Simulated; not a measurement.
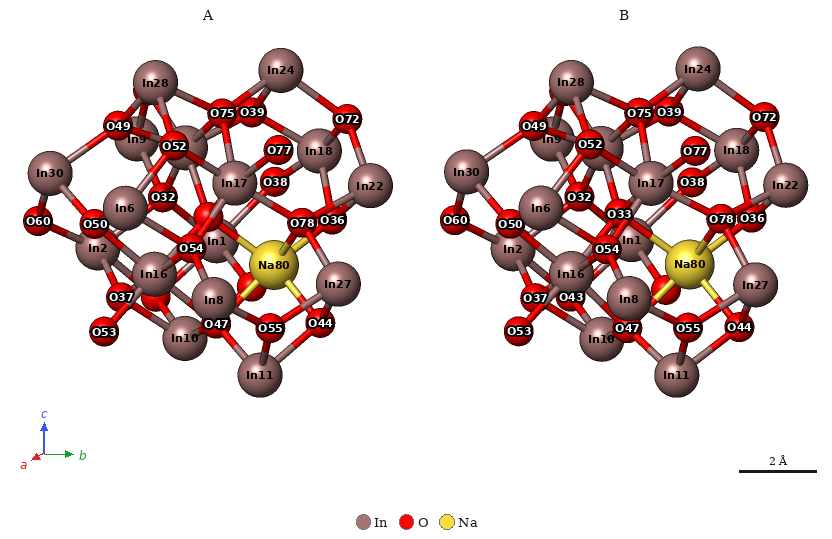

Two geometries of a defect cell of composition In₃₁O₄₈Na (cell charge +1), drawn at one scale. One is the start of a relaxation, the other its converged end. A ball-and-stick model of the atoms within 5.0 Å of the atom that moves most (axes of the cell of the calculation (origin shifted)), seen slightly off an axis.

Method: DFT, PBEsol, PAW, plane waves. Set-up: plane-wave cutoff 420 eV; k-point mesh 1 × 1 × 1; mesh shifted by (0.25, 0.25, 0.25); collinear spin; atoms relaxed in a fixed cell; force threshold 0.03 eV/Å; at most 80 steps.

Question: Which of the two is the end point?

Answer: Structure B is the relaxed one. An O atom moves most: 0.19 Å along [1 −1 1]. Largest moves by element: O 0.19 Å, In 0.06 Å, Na 0.02 Å. The lattice vectors keep their values. Near-neighbour distances that change, for instance: Na–O 2.156 → 2.343 Å, Na–O 2.213 → 2.390 Å, Na–O 2.178 → 2.344 Å, Na–O 2.238 → 2.375 Å. Bond angles that change, for instance: O–In–O 78.8° → 88.7°, O–In–O 79.4° → 88.1°, In–O–Na 126.7° → 120.4°. After 5 geometry steps the energy has fallen by 1.142 eV per cell of the calculation. Largest force component: 1 eV/Å at the start, 0.018 eV/Å at the end.

Limits of the set-up: the cell is charged, on a uniform background, and energies carry no finite-size correction.

Timing: the PBEsol relaxation behind this (80 atoms in its input) took 8 s of wall time on one NVIDIA GB200 GPU, with 8 threads of Arm Neoverse V2. Command: `dft run in.yaml --threads 8 --pin off --max-ram 118750MiB --runs-dir r --events-out ev --progress --plain --backend cuda --devices 0, --max-vram 170GiB`. The host was shared, so the time is rough. The program was a development build.
